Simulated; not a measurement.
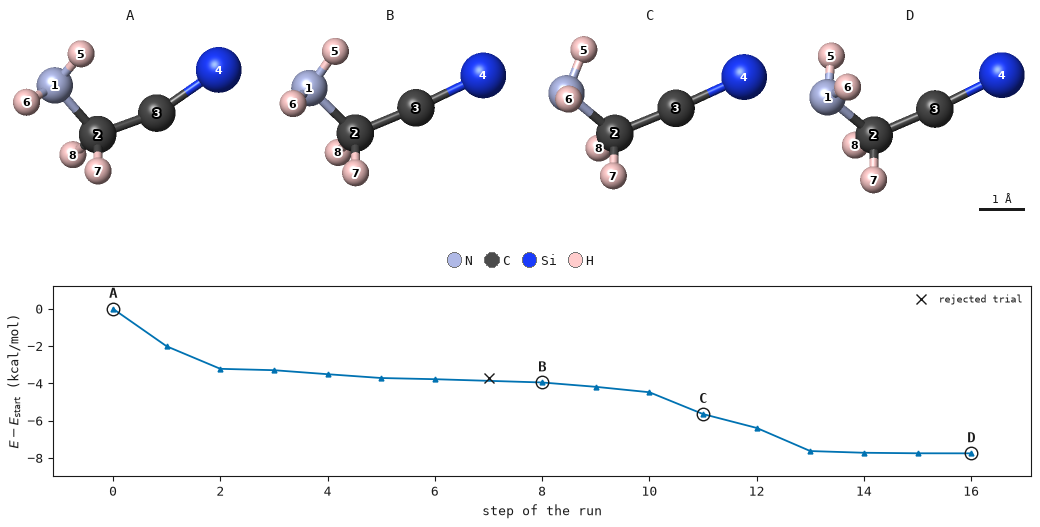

Frames of a relaxation of C₂H₄NSi (charge −1), marked on the history of the run. Style: ball-and-stick. Shown at a tilt.

The run prepares an end point of a later path (torsion) calculation, from a guessed geometry.

Method: RKS PBE-D4/def2-SVP.

The input:
```yaml
crystal:
  periodic: [false, false, false]
  atoms:
    - { symbol: "N", position_ang: [-0.75142, 0.8971, 0.2245] }
    - { symbol: C, position_ang: [0.23388, -0.24745, 0.48843] }
    - { symbol: C, position_ang: [0.30643, -1.21151, -0.57611] }
    - { symbol: Si, position_ang: [0.27189, -1.78767, -2.15701] }
    - { symbol: H, position_ang: [-0.77935, 1.02034, -0.78792] }
    - { symbol: H, position_ang: [-0.39806, 1.76948, 0.62438] }
    - { symbol: H, position_ang: [1.23554, 0.23171, 0.71991] }
    - { symbol: H, position_ang: [-0.11891, -0.67201, 1.46381] }
total_charge: -1
basis:
  gaussian: { orbitals: def2-SVP }
hamiltonian:
  xc: pbe
  dispersion: d4
relax:
  f_tol: 0.015
  max_steps: 40
```

Command:
```bash
dft run input.yaml --threads 1 --pin off --max-ram 2048MiB --backend cpu --events-out ev --progress --plain --runs-dir out
```

Question: Describe the path.

Answer: H6 moves most after the best rigid fit: 1.06 Å. Largest moves by element: H 1.06 Å, N 0.38 Å, C 0.30 Å, Si 0.21 Å. Among the contacts that change: C2–C3 1.438 → 1.471 Å, N1–C2 1.533 → 1.505 Å, N1–H5 1.020 → 1.036 Å, C3–Si4 1.683 → 1.669 Å. Among the angles between lasting bonds that change: C2–C3–Si4 157.5° → 176.0°, H5–N1–H6 107.1° → 99.9°, C2–N1–H6 110.3° → 103.2°. Groups turn about N1–C2 by about 85°. After 15 accepted moves (16 points after the start) the energy has fallen by 7.75 kcal/mol. The largest force component goes from 1.4 to 0.013 eV/Å. The line search rejected the trial step at point 7 of the run. The run took roughly 70 core-seconds on a shared host. From step 0 to 8: H6 moves most (0.25 Å), energy −3.95 kcal/mol. From step 8 to 11: H6 moves most (0.41 Å), energy −1.69 kcal/mol. From step 11 to 16: H6 moves most (0.48 Å), energy −2.11 kcal/mol.

Limits of the set-up: the basis has no diffuse functions, which an anion needs.
